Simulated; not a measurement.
# BGeH3+ (doublet): inputs that go wrong

2 inputs are run for BGeH3+ (doublet) as typed; the log has to tell whether the result can be used and what must change.

The runs use an electronic-structure code, Gaussian basis; the settings change from run to run.

23 further runs of the same task are left out: 1 for a mislabelled method, 2 for a known fault of the program, 8 that didn't finish, 12 set aside as unsound or not needed.

## Step 1: The system

The geometry is a PBE0/def2-TZVP stationary point (not a proven minimum) of the parent state, kept for this charge and spin. No spin-orbit coupling is included. The filled d shell of Ge may be among the frozen orbitals whatever the setting's name suggests; the logs give the count.

5 atoms, charge 1, spin multiplicity 2.

Atoms are counted from 1 here; the program's logs count them from 0.

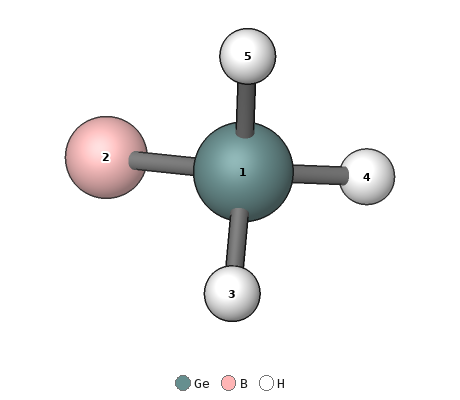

The geometry (germanium teal, boron pink, hydrogen white); atoms are numbered from 1 in the order of the file.

Coordinates:

```xyz
5
BGeH3
Ge   -0.0015    0.0000    0.2371
B     0.0296    0.0000   -1.8042
H     0.6489    1.2522    0.8545
H    -1.5097   -0.0001    0.5523
H     0.6491   -1.2522    0.8545
```

## Step 2: Input 1

Contents of in.yaml:

```yaml
crystal:
  periodic: [false, false, false]
  atoms:
    - {symbol: Ge, position_ang: [-0.001461, 0.000000, 0.237148]}
    - {symbol: B, position_ang: [0.029551, 0.000003, -1.804248]}
    - {symbol: H, position_ang: [0.648910, 1.252233, 0.854533]}
    - {symbol: H, position_ang: [-1.509666, -0.000094, 0.552300]}
    - {symbol: H, position_ang: [0.649065, -1.252153, 0.854532]}
basis:
  gaussian: {orbitals: def2-mTZVP}
total_charge: 1
magnetization: {spin_polarized: false, initial_magnetization: 1}
correlation: {method: sc_nevpt2, electrons: outside_noble_gas}
accuracy: high
```

On the command line:

```bash
dft run in.yaml --threads 1 --pin off --events-out ev --progress --plain --max-ram 2393MiB
```

The program printed:

```text
Error: this correlation method needs an active space: name one as the reference
```

Wall time 0.03 s (1 thread of Arm Neoverse V1, shared host).

Diagnosis: The run was refused. This method needs an active space and has none. Cure: add an active_space block.

## Step 3: Input 2

Contents of in.yaml:

```yaml
crystal:
  periodic: [false, false, false]
  atoms:
    - {symbol: Ge, position_ang: [-0.001461, 0.000000, 0.237148]}
    - {symbol: B, position_ang: [0.029551, 0.000003, -1.804248]}
    - {symbol: H, position_ang: [0.648910, 1.252233, 0.854533]}
    - {symbol: H, position_ang: [-1.509666, -0.000094, 0.552300]}
    - {symbol: H, position_ang: [0.649065, -1.252153, 0.854532]}
basis:
  gaussian: {orbitals: cc-pVDZ, fitting: {mean_field: def2-universal-jkfit}}
total_charge: 1
magnetization: {spin_polarized: false, initial_magnetization: 1}
correlation: {method: sc_nevpt2, electrons: outside_noble_gas}
scf: {lower_state_search: full}
```

The command is unchanged.

The program printed:

```text
Error: this correlation method needs an active space: name one as the reference
```

Wall time 0.03 s (1 thread of Arm Neoverse V1, shared host).

**Diagnosis.** The run was refused. This method needs an active space and has none. Fix: add an active_space block.

## Step 4: How the runs ended

| input | level | ended | cause | time |
| --- | --- | --- | --- | --- |
| 1 | 'sc_nevpt2'/def2-mTZVP | refused | this method needs an active space and has none | 0.03 s |
| 2 | 'sc_nevpt2'/cc-pVDZ | refused | this method needs an active space and has none | 0.03 s |

2 refused.
